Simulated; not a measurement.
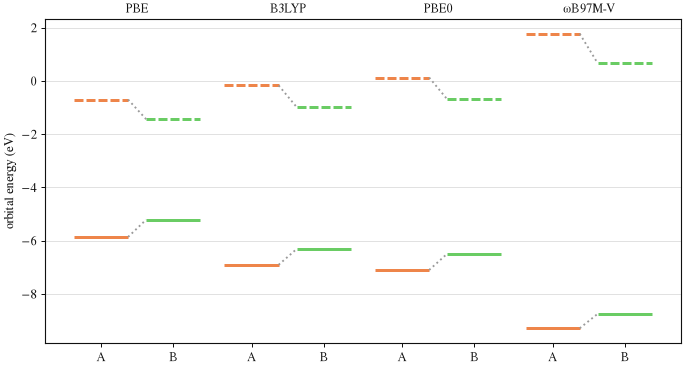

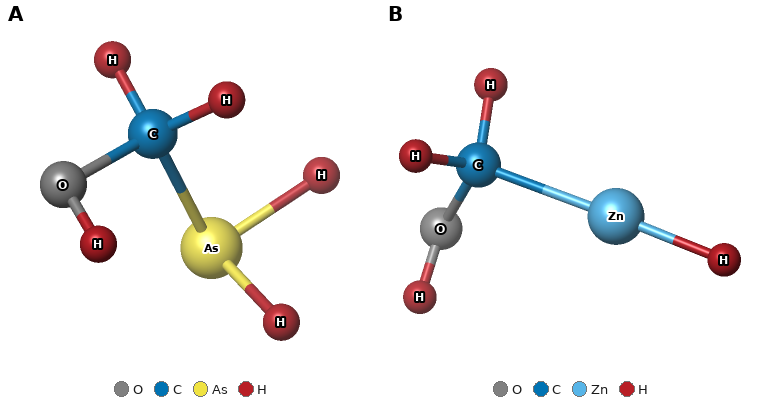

One change: A, CH₅AsO (SMILES OC[AsH2]), becomes B, CH₄OZn (SMILES O[CH2][ZnH]). AsH₂ on C is replaced by ZnH. HOMO (solid) and LUMO (dashed) computed in def2-TZVPP at PBE0-D4/def2-TZVP geometries, both minima by their frequencies, gas phase. Empty levels above zero depend strongly on the basis.

> What does the change do to HOMO and LUMO?

PBE: the HOMO rises by 0.65 eV, the LUMO falls by 0.74 eV, and the separation goes from 5.16 to 3.77 eV. B3LYP: the HOMO rises by 0.60 eV, the LUMO falls by 0.82 eV, and the separation goes from 6.74 to 5.32 eV. PBE0: the HOMO rises by 0.61 eV, the LUMO falls by 0.82 eV, and the separation goes from 7.23 to 5.80 eV. ωB97M-V: the HOMO rises by 0.55 eV, the LUMO falls by 1.11 eV, and the separation goes from 11.06 to 9.40 eV.

> Do the functionals agree on the effect?

They agree on the direction for both levels; the HOMO shift lies between 0.55 and 0.65 eV and the LUMO shift between −1.11 and −0.74 eV, while the separations themselves differ by up to 5.9 eV between functionals.
